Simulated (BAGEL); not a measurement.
**CH5B2O (SMILES [BH]OBC) at UHF/STO-3G (density fitting with qzvpp-jkfit)**

Aim: the vertical doublet–quartet gap of CH5B2O at UHF/STO-3G (density fitting with qzvpp-jkfit), from 2 runs. 

The calculation is run with BAGEL 1.2.2.

2 further runs of the same task are left out: 2 set aside as unsound or not needed.

### 1 The molecule

CH5B2O has 9 atoms, charge 0, and is taken as a doublet. As SMILES, `[BH]OBC`. The coordinates come from a GFN2-xTB relaxation. This is one conformer, not always the lowest.

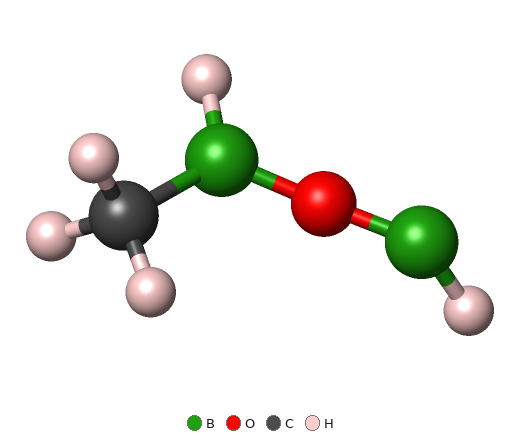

Viewed from a chosen angle; boron green, oxygen red, carbon dark grey, hydrogen pink.

### 2 The energy at UHF/STO-3G (density fitting with qzvpp-jkfit)

Input file hf.json:

```json
{ "bagel" : [

{
  "title" : "molecule",
  "basis" : "sto-3g",
  "df_basis" : "qzvpp-jkfit",
  "angstrom" : true,
  "geometry" : [
    { "atom" : "B", "xyz" : [    0.361570,    1.310740,   -1.896460 ] },
    { "atom" : "O", "xyz" : [    0.385700,    0.838350,   -0.730760 ] },
    { "atom" : "B", "xyz" : [    0.471340,    0.259520,    0.457080 ] },
    { "atom" : "C", "xyz" : [   -0.368490,   -1.066960,    0.756510 ] },
    { "atom" : "H", "xyz" : [   -0.322560,    2.128050,   -2.369380 ] },
    { "atom" : "H", "xyz" : [    1.192130,    0.737860,    1.259620 ] },
    { "atom" : "H", "xyz" : [    0.288820,   -1.914520,    0.946810 ] },
    { "atom" : "H", "xyz" : [   -1.022780,   -1.338110,   -0.069440 ] },
    { "atom" : "H", "xyz" : [   -0.985730,   -0.954940,    1.646020 ] }
  ]
},
{ "title" : "uhf", "nopen" : 1 },
{ "title" : "print", "file" : "orbitals.molden", "orbitals" : true }

]}
```

Launch:

```console
BAGEL_NUM_THREADS=1 BAGEL hf.json > hf.out
```

Standard output:

```text
* using 1 threads per process

  ===============================================================
  ===============================================================

  *** Geometry ***

  { "atom" : "B", "xyz" : [      0.683268,      2.476940,     -3.583790 ] },
  { "atom" : "O", "xyz" : [      0.728867,      1.584252,     -1.380936 ] },
  { "atom" : "B", "xyz" : [      0.890704,      0.490422,      0.863756 ] },
  { "atom" : "C", "xyz" : [     -0.696345,     -2.016262,      1.429597 ] },
  { "atom" : "H", "xyz" : [     -0.609550,      4.021432,     -4.477479 ] },
  { "atom" : "H", "xyz" : [      2.252799,      1.394353,      2.380337 ] },
  { "atom" : "H", "xyz" : [      0.545791,     -3.617918,      1.789212 ] },
  { "atom" : "H", "xyz" : [     -1.932774,     -2.528661,     -0.131223 ] },
  { "atom" : "H", "xyz" : [     -1.862760,     -1.804575,      3.110527 ] },

  Number of auxiliary basis functions:      392

  Since a DF basis is specified, we compute 2- and 3-index integrals:
    o Being stored without compression. Storage requirement is 0.002 GB

  Number of basis functions:       25
  Number of electrons      :       29

    * METHOD: MOLECULE                             0.09

  *** Open-shell HF ***

  === Nuclear Repulsion ===
    94.5903238622

      * DIIS with orbital gradients will be used.

  === UHF iteration (sto-3g) ===
      0       -162.86944304          0.02597913           0.01
      1       -162.92055677          0.00870553           0.01
      2       -162.92770365          0.00400178           0.01
      3       -162.92903589          0.00157913           0.01
      4       -162.92959474          0.00034658           0.01
      5       -162.92967745          0.00006911           0.01
      6       -162.92969034          0.00002699           0.01
      7       -162.92969374          0.00001362           0.01
      8       -162.92969483          0.00000638           0.01
      9       -162.92969503          0.00000243           0.01
     10       -162.92969504          0.00000124           0.01
     11       -162.92969505          0.00000052           0.01
     12       -162.92969505          0.00000025           0.01
     13       -162.92969505          0.00000009           0.01
     14       -162.92969505          0.00000004           0.01
     15       -162.92969505          0.00000001           0.01
     16       -162.92969505          0.00000001           0.01
    * SCF iteration converged.

    * S^2 (UHF) is 0.7588

    * Permanent dipole moment:
           (    0.016949,     0.098221,    -0.078141) a.u.

    * METHOD: UHF                                  0.23

    * METHOD: PRINT                                0.00

  ===============================================================
```

Wall time 0.48 s (1 thread of Arm Neoverse V2, shared host).

### 3 The quartet at the same level

Input file job.json:

```json
{ "bagel" : [

{
  "title" : "molecule",
  "basis" : "sto-3g",
  "df_basis" : "qzvpp-jkfit",
  "angstrom" : true,
  "geometry" : [
    { "atom" : "B", "xyz" : [    0.361570,    1.310740,   -1.896460 ] },
    { "atom" : "O", "xyz" : [    0.385700,    0.838350,   -0.730760 ] },
    { "atom" : "B", "xyz" : [    0.471340,    0.259520,    0.457080 ] },
    { "atom" : "C", "xyz" : [   -0.368490,   -1.066960,    0.756510 ] },
    { "atom" : "H", "xyz" : [   -0.322560,    2.128050,   -2.369380 ] },
    { "atom" : "H", "xyz" : [    1.192130,    0.737860,    1.259620 ] },
    { "atom" : "H", "xyz" : [    0.288820,   -1.914520,    0.946810 ] },
    { "atom" : "H", "xyz" : [   -1.022780,   -1.338110,   -0.069440 ] },
    { "atom" : "H", "xyz" : [   -0.985730,   -0.954940,    1.646020 ] }
  ]
},
{ "title" : "uhf", "nopen" : 3 },
{ "title" : "print", "file" : "orbitals.molden", "orbitals" : true }

]}
```

Launch:

```console
BAGEL_NUM_THREADS=1 BAGEL job.json > job.out
```

Standard output:

```text
* using 1 threads per process

  ===============================================================
  ===============================================================

  *** Geometry ***

  { "atom" : "B", "xyz" : [      0.683268,      2.476940,     -3.583790 ] },
  { "atom" : "O", "xyz" : [      0.728867,      1.584252,     -1.380936 ] },
  { "atom" : "B", "xyz" : [      0.890704,      0.490422,      0.863756 ] },
  { "atom" : "C", "xyz" : [     -0.696345,     -2.016262,      1.429597 ] },
  { "atom" : "H", "xyz" : [     -0.609550,      4.021432,     -4.477479 ] },
  { "atom" : "H", "xyz" : [      2.252799,      1.394353,      2.380337 ] },
  { "atom" : "H", "xyz" : [      0.545791,     -3.617918,      1.789212 ] },
  { "atom" : "H", "xyz" : [     -1.932774,     -2.528661,     -0.131223 ] },
  { "atom" : "H", "xyz" : [     -1.862760,     -1.804575,      3.110527 ] },

  Number of auxiliary basis functions:      392

  Since a DF basis is specified, we compute 2- and 3-index integrals:
    o Being stored without compression. Storage requirement is 0.002 GB

  Number of basis functions:       25
  Number of electrons      :       29

    * METHOD: MOLECULE                             0.09

  *** Open-shell HF ***

  === Nuclear Repulsion ===
    94.5903238622

      * DIIS with orbital gradients will be used.

  === UHF iteration (sto-3g) ===
      0       -162.57626268          0.02617488           0.01
      1       -162.63026942          0.00892194           0.01
      2       -162.63785895          0.00400137           0.01
      3       -162.63937064          0.00178931           0.01
      4       -162.64012849          0.00085684           0.01
      5       -162.64042309          0.00066180           0.01
      6       -162.64065287          0.00050157           0.01
      7       -162.64087133          0.00029705           0.01
      8       -162.64099733          0.00010649           0.01
      9       -162.64101667          0.00006094           0.01
     10       -162.64102124          0.00003960           0.01
     11       -162.64102268          0.00002417           0.01
     12       -162.64102300          0.00001465           0.01
     13       -162.64102319          0.00000577           0.01
     14       -162.64102321          0.00000279           0.01
     15       -162.64102322          0.00000214           0.01
     16       -162.64102322          0.00000122           0.01
     17       -162.64102322          0.00000062           0.01
     18       -162.64102322          0.00000045           0.01
     19       -162.64102322          0.00000026           0.01
     20       -162.64102322          0.00000020           0.01
     21       -162.64102322          0.00000015           0.01
     22       -162.64102322          0.00000011           0.01
     23       -162.64102322          0.00000009           0.01
     24       -162.64102322          0.00000006           0.01
     25       -162.64102322          0.00000004           0.01
     26       -162.64102322          0.00000003           0.01
     27       -162.64102322          0.00000001           0.01
     28       -162.64102322          0.00000001           0.01
    * SCF iteration converged.

    * S^2 (UHF) is 3.7564

    * Permanent dipole moment:
           (    0.131238,     0.127958,     0.106913) a.u.

    * METHOD: UHF                                  0.35

    * METHOD: PRINT                                0.00

  ===============================================================
```

Wall time 0.6 s (1 thread of Arm Neoverse V2, shared host).

### 4 Results

At UHF/STO-3G (density fitting with qzvpp-jkfit):

```
                                        quantity          value
                           doublet: total energy  -162.92970 Eh
                          doublet: dipole moment         0.32 D
                                   doublet: ⟨S²⟩          0.759
                           quartet: total energy  -162.64102 Eh
                          quartet: dipole moment         0.54 D
                                   quartet: ⟨S²⟩          3.756
vertical energy of the quartet above the doublet       7.855 eV
```

What this shows: At this shape the quartet lies 7.86 eV (758 kJ/mol) above the doublet. In a minimal basis such a difference can be off by several eV, whatever the method.
